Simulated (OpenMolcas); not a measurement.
**CCSD(T)/ANO-RCC-VTZP (DKH2) run of [NO2]− (SMILES O=N[O-])**

What is the vertical singlet–triplet gap of [NO2]− at CCSD(T)/ANO-RCC-VTZP (DKH2)? 

The calculation is run with OpenMolcas 26.06.

2 further runs of the same task are left out: 1 for a known fault of the program, 1 that didn't finish.

## Step 1: The molecule

The species is [NO2]− (3 atoms), meant as a singlet with charge -1. SMILES: `O=N[O-]`. Geometry: relaxed at GFN2-xTB.

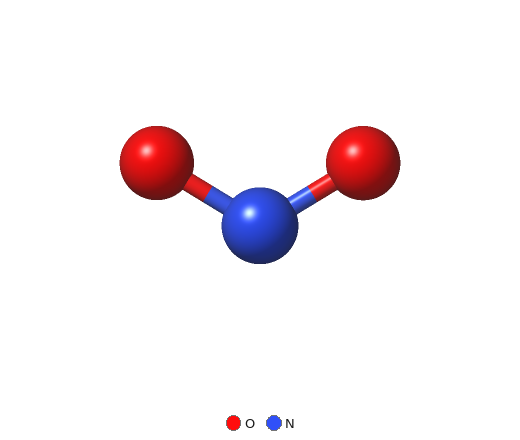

The structure, seen from a chosen angle (oxygen red, nitrogen blue).

## Step 2: The energy at CCSD(T)/ANO-RCC-VTZP (DKH2)

Contents of job.input:

```
>>> EXPORT MOLCAS_PRINT=2

&GATEWAY
 COORD
 3
 angstrom
 O        0.332300       1.015250       0.295330
 N        0.330220      -0.248730       0.154080
 O       -0.662520      -0.766520      -0.449410
 BASIS = ANO-RCC-VTZP
 GROUP = NoSym

&SEWARD

&SCF
 CHARGE = -1
 PRORBITALS = 1 1

&RASSCF
 FILEORB = $Project.ScfOrb
 SPIN = 1
 NACTEL = 0 0 0
 INACTIVE = 12
 RAS2 = 0
 OUTORBITALS = Canonical
 ORBLISTING = Nothing

&MOTRA
 JOBIPH
 FROZEN = 3

&CCSDT
 CCT
 TRIPLES = 2
 ITERATIONS = 50
 EXTRAPOLATION = 5 4
```

Started as:

```bash
export MOLCAS_MEM=1860
pymolcas job.input > job.log
```

The program printed:

```text
--- Start Module: gateway ---
[...]
--- Stop Module: gateway /rc=_RC_ALL_IS_WELL_ ---
[...]
      Basis functions           90
[...]
       Convergence after  14 Iterations
[...]
::    Total SCF energy                               -204.3055681390
[...]
      Total spin, S                                     0.0000000000
[...]
      Number of active orbitals                  0
[...]
      Spin quantum number                      0.0
[...]
      Active orbitals                            0
[...]
      Number of CSFs                             1
[...]
      Number of root(s) required                 1
[...]
      Convergence after  4 iterations
[...]
      Natural orbitals and occupation numbers for root  1
      ************************************************************************************************************************
      *                                                    Final results                                                     *
      ************************************************************************************************************************
[...]
::    RASSCF root number  1 Total energy:   -204.30556814
[...]
      Total electronic charge=   24.000000
      Total            charge=   -1.000000
[...]
      Dipole Moment (debye):
      Origin of the operator (angstrom)=   -0.0143    0.0108   -0.0067
                   X=  5.6050E-01               Y= -4.2135E-01               Z=  2.6162E-01           Total=  7.4842E-01
      Center of Charge (angstrom)
[...]
--- Start Module: motra ---
[...]
      *** WARNING: Default frozen orbitals is overwritten by user input.
      *** Default values:   3
[...]
--- Stop Module: motra /rc=_RC_ALL_IS_WELL_ ---
[...]
--- Start Module: ccsdt ---
[...]
      Convergence after                    14  Iterations
      Total energy (diff) :    -204.99174908       0.00000006
[...]
 METHOD                       : CCSD+T(CCSD)+<T3(1)WT1> = CCSD(T)
[...]
       CCSD     =      -204.9917490766954
[...]
--- Stop Module: ccsdt /rc=_RC_ALL_IS_WELL_ ---
[...]
```

Wall time 80 s (1 thread of Arm Neoverse N1, shared host); peak memory 0.51 GiB.

## Step 3: The triplet, same level

Contents of job.input:

```
&GATEWAY
 Coord
 3
 angstrom
 O        0.332300       1.015250       0.295330
 N        0.330220      -0.248730       0.154080
 O       -0.662520      -0.766520      -0.449410
 Basis = ANO-RCC-VTZP
 Group = NoSym

&SEWARD

&SCF
 UHF
 Charge = -1
 Spin = 3
 PrOrbitals = 1 1

&RASSCF
 FileOrb = $Project.UnaOrb
 Spin = 3
 Nactel = 2 0 0
 Inactive = 11
 Ras2 = 2
 OutOrbitals = Canonical
 OrbListing = Nothing

&MOTRA
 JobIph
 Frozen = 3

&CCSDT
 CCT
 Triples = 3
 Iterations = 50
 Extrapolation = 5 4
```

Started as:

```bash
export MOLCAS_MEM=1860
pymolcas job.input > job.log
```

The program printed:

```text
--- Start Module: gateway ---
[...]
--- Stop Module: gateway /rc=_RC_ALL_IS_WELL_ ---
[...]
      Basis functions           90
[...]
       Convergence after  18 Iterations
[...]
::    Total SCF energy                               -204.2491450862
[...]
      Total spin, S                                     1.0177215870
[...]
      Number of active orbitals                  2
[...]
      Spin quantum number                      1.0
[...]
      Active orbitals                            2
[...]
      Number of CSFs                             1
[...]
      Number of root(s) required                 1
[...]
      Convergence after 12 iterations
[...]
      printout of CI-coefficients larger than  0.05 for root  1
      energy=    -204.231994
      conf/sym  11     Coeff  Weight
             1  uu   1.00000 1.00000
      Natural orbitals and occupation numbers for root  1
      sym 1:   1.000000   1.000000
      ************************************************************************************************************************
      *                                                    Final results                                                     *
[...]
::    RASSCF root number  1 Total energy:   -204.23199445
[...]
      Total electronic charge=   24.000000
      Total            charge=   -1.000000
[...]
      Dipole Moment (debye):
      Origin of the operator (angstrom)=   -0.0143    0.0108   -0.0067
                   X=  9.2133E-01               Y= -6.9322E-01               Z=  4.2997E-01           Total=  1.2306E+00
      Center of Charge (angstrom)
[...]
--- Start Module: motra ---
[...]
      *** WARNING: Default frozen orbitals is overwritten by user input.
      *** Default values:   3
[...]
--- Stop Module: motra /rc=_RC_ALL_IS_WELL_ ---
[...]
--- Start Module: ccsdt ---
[...]
      Convergence after                    15  Iterations
      Total energy (diff) :    -204.90298602      -0.00000000
[...]
 METHOD                       : CCSD+T(CCSD)+<T3(1)WT1>+<T3(1)UT2> = CCSD(T)
[...]
       CCSD     =      -204.9029860153923
[...]
--- Stop Module: ccsdt /rc=_RC_ALL_IS_WELL_ ---
[...]
```

Wall time 91 s (1 thread of Arm Neoverse N1, shared host); peak memory 0.51 GiB.

## Step 4: What came out

Level: CCSD(T)/ANO-RCC-VTZP (DKH2), 3 core orbitals frozen.

```
                                                      quantity          value
                                         singlet: total energy  -205.02762 Eh
                  singlet: HOMO energy (Hartree–Fock orbitals)       -4.32 eV
                  singlet: LUMO energy (Hartree–Fock orbitals)        9.94 eV
singlet: HOMO–LUMO gap (to an unbound level, set by the basis)       14.25 eV
          singlet: correlation energy (3 core orbitals frozen)     -722.1 mEh
                                       singlet: (T) correction     -35.88 mEh
                                         triplet: total energy  -204.93501 Eh
                                       triplet: (T) correction     -32.03 mEh
              vertical energy of the triplet above the singlet       2.520 eV
```

What this shows: At this shape the triplet lies 2.52 eV (243 kJ/mol) above the singlet. The triples (singlet) make up 5.0 % of the correlation energy.
